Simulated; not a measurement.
# Br2 (bromine) at CCSD(T)/aug-cc-pVTZ

Aim: the energy change on altering one bond length of Br2 (bromine) at CCSD(T)/aug-cc-pVTZ, from 2 runs. 

The calculation is run with an electronic-structure code.

16 further runs of the same task are left out: 16 set aside as unsound or not needed.

**1. The structure to begin with**

Br2 has 2 atoms, charge 0, and is taken as a singlet. As SMILES, `BrBr`. The coordinates come from a PBE0-D4/def2-TZVP relaxation.

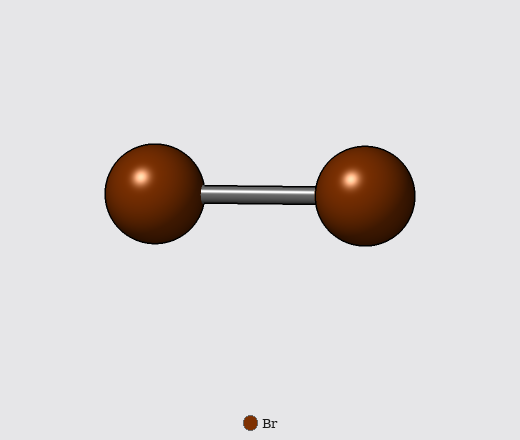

The structure, seen from a chosen angle (bromine brown).

**2. The energy at CCSD(T)/aug-cc-pVTZ**

Input file run.yaml:

```yaml
crystal:
  periodic: [false, false, false]
  atoms:
    - {symbol: Br, position_ang: [0.972980, -0.325390, 0.498520]}
    - {symbol: Br, position_ang: [-0.972980, 0.325390, -0.498520]}
basis:
  gaussian:
    orbitals: aug-cc-pVTZ
accuracy: high
scf:
  omitted_lower_state_checks: [cluster_reference, increment]
correlation:
  method: ccsd_t
  frozen_orbitals: {Br: 9}
```

Command:

```
$ dft run run.yaml --threads 1 --pin off --max-ram 3480MiB --events-out events.jsonl --progress --plain --runs-dir runs
```

Log (excerpt; [...] marks lines left out):

```text
Warning: RAYON_NUM_THREADS=1 ignored (pool sized by the plan → 1); use --threads N
Functional definition: HF
  name "HF"
[...]
1490 factors; integrals over basis functions are off by at most 4.0e-9 eV
[...]
mean field -140000.29461230 eV, -5144.9159313941 hartree, gradient 7.4e-9 eV, S^2 0.000000; 0 other end points of the search recorded, 0 dependent functions left out
18 core orbitals not correlated: weight in the atoms' cores, before any rotation towards them, 1.000 or more for the frozen orbitals, at most 0.000 for the correlated occupied ones
reference -140000.29461230 eV, -5144.9159313941 hartree; 17, 17 occupied and 83, 83 virtual orbitals, 1490 factors
second order -12.58641210 eV of doubles, -0.00000000 eV of singles
cycle   1  -12.73743418 eV  change   -1.5e-1 eV  update   6.6e-2
[...]
cycle  19  -13.06775767 eV  change   5.0e-10 eV  update   3.3e-9
perturbative correction -0.53942309 eV, -0.0198234328 hartree
Total energy: -140013.90179306 eV, -5145.4159860636 hartree
Checks for a lower state left out: cluster_reference, increment
```

It took 12 s on 1 thread of Intel Xeon 6975P-C (Granite Rapids), shared host; peak memory 0.6 GiB.

**3. The distorted shape at the same level**

Input file job.yaml:

```yaml
crystal:
  periodic: [false, false, false]
  atoms:
    - {symbol: Br, position_ang: [1.556768, -0.520624, 0.797632]}
    - {symbol: Br, position_ang: [-0.972980, 0.325390, -0.498520]}
basis:
  gaussian:
    orbitals: aug-cc-pVTZ
correlation:
  method: ccsd_t
  frozen_orbitals: {Br: 9}
accuracy: high
scf:
  omitted_lower_state_checks: [cluster_reference, increment]
```

Command:

```
$ dft run job.yaml --threads 1 --pin off --max-ram 3480MiB --events-out events.jsonl --progress --plain --runs-dir runs
```

Log (excerpt; [...] marks lines left out):

```text
Warning: RAYON_NUM_THREADS=1 ignored (pool sized by the plan → 1); use --threads N
[... 2 set-up lines as earlier in the session ...]
[...]
1468 factors; integrals over basis functions are off by at most 3.9e-9 eV
[...]
mean field -139998.42379564 eV, -5144.8471801500 hartree, gradient 7.7e-8 eV, S^2 0.000000; 0 other end points of the search recorded, 0 dependent functions left out; unrestricted orbitals would lower it
18 core orbitals not correlated: weight in the atoms' cores, before any rotation towards them, 1.000 or more for the frozen orbitals, at most 0.000 for the correlated occupied ones
reference -139998.42379564 eV, -5144.8471801500 hartree; 17, 17 occupied and 83, 83 virtual orbitals, 1468 factors
second order -12.85021790 eV of doubles, -0.00000000 eV of singles
cycle   1  -13.01532709 eV  change   -4.3e-1 eV  update   8.6e-2
[...]
cycle  22  -13.49591488 eV  change    2.6e-9 eV  update   3.0e-9
perturbative correction -0.72608622 eV, -0.0266831765 hartree
WARN: these amplitudes may be one of several solutions (largest doubles amplitude 0.27, level shift 0.74 eV)
Total energy: -140012.64579675 eV, -5145.3698290505 hartree
Checks for a lower state left out: cluster_reference, increment
```

Wall time 11 s (1 thread of Intel Xeon 6975P-C (Granite Rapids), shared host); peak memory 0.6 GiB.

**4. Summary of results**

Level: CCSD(T)/aug-cc-pVTZ, 18 core orbitals frozen.

| quantity | value |
| --- | --- |
| first shape: total energy | -5145.41599 Eh |
| first shape: correlation energy (18 core orbitals frozen) | -500.1 mEh |
| first shape: (T) correction | -19.82 mEh |
| first shape: T1 diagnostic | 0.006 |
| distorted shape: total energy | -5145.36983 Eh |
| distorted shape: correlation energy (18 core orbitals frozen) | -522.6 mEh |
| distorted shape: (T) correction | -26.68 mEh |
| distorted shape: T1 diagnostic | 0.009 |
| energy change with the Br1–Br2 bond stretched from 2.281 to 2.966 Å | 1.256 eV |

What this shows: With the Br1–Br2 bond stretched from 2.281 to 2.966 Å the energy rises by 1.26 eV (121 kJ/mol). The first shape isn't relaxed at this level, so the change isn't measured from a minimum. The triples (first shape) make up 4.0 % of the correlation energy. The restricted solution (distorted shape) is unstable to spin breaking: an unrestricted one lies lower. The triples (distorted shape) make up 5.1 % of the correlation energy.
